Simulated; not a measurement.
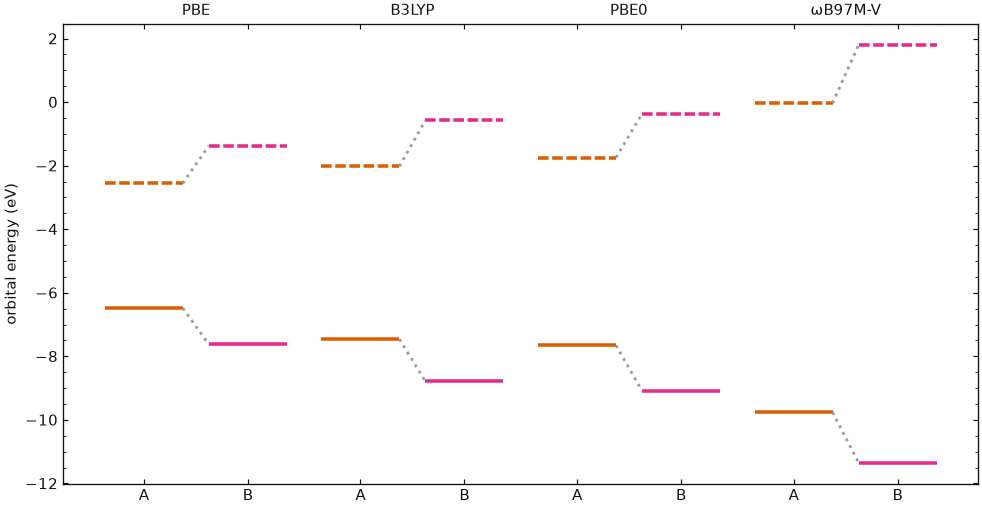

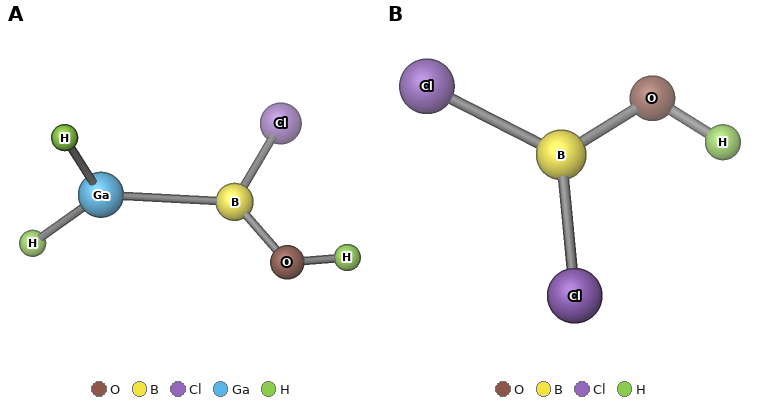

One change: A, GaBH₃OCl (SMILES O[B](Cl)[GaH2]), becomes B, BHOCl₂ (SMILES OB(Cl)Cl). GaH₂ on B is replaced by Cl. HOMO (solid) and LUMO (dashed) computed in def2-TZVPP at PBE0-D4/def2-TZVP geometries, both minima by their frequencies, gas phase. Empty levels above zero depend strongly on the basis.

What does the change do to HOMO and LUMO?

Answer. PBE: the HOMO falls by 1.14 eV, the LUMO rises by 1.19 eV, and the separation goes from 3.93 to 6.26 eV. B3LYP: the HOMO falls by 1.33 eV, the LUMO rises by 1.45 eV, and the separation goes from 5.44 to 8.22 eV. PBE0: the HOMO falls by 1.43 eV, the LUMO rises by 1.37 eV, and the separation goes from 5.91 to 8.71 eV. ωB97M-V: the HOMO falls by 1.59 eV, the LUMO rises by 1.83 eV, and the separation goes from 9.73 to 13.15 eV.

Do the functionals agree on the effect?

Answer. They agree on the direction for both levels; the HOMO shift lies between −1.59 and −1.14 eV and the LUMO shift between 1.19 and 1.83 eV, while the separations themselves differ by up to 6.9 eV between functionals.
